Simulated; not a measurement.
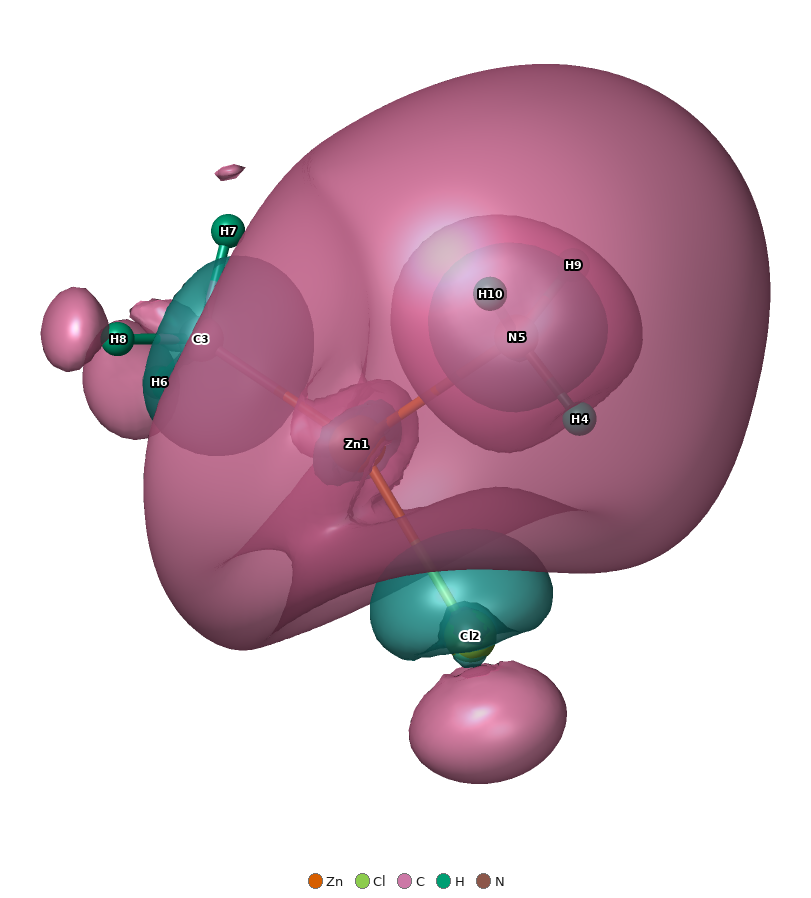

*CH₆ClNZn. The LUMO at ±0.05 Å⁻³ᐟ² (teal and pink are the two phases), seen at a tilt.*

Theory: UKS PBE-D4/def2-SVP.

```xyz
10

Zn    0.2221   -0.6835   -0.3156
Cl   -0.4617   -1.8897   -2.0269
C     1.4235   -0.3635    1.1949
H    -1.7546    0.3565   -1.5738
N    -1.3369    0.8026   -0.7404
H     1.7713   -1.3165    1.6437
H     0.9312    0.2294    1.9942
H     2.3267    0.1971    0.8734
H    -2.0837    0.9171   -0.0415
H    -1.0379    1.7504   -1.0082
```

Q: Where does this orbital lie, and at what energy?

A: It lies mainly on Zn1 (about 25 %), H9 (about 15 %), H10 (about 15 %), N5 (about 15 %), Cl2 (about 10 %) and C3 (about 5 %). Its energy is −0.61 eV.

Timing: the PBE-D4/def2-SVP relaxation behind this (10 atoms in its input) took 28 s on 4 threads of Arm Neoverse N1, with a peak memory of 0.2 GiB. The host was shared, and the program was a development build.
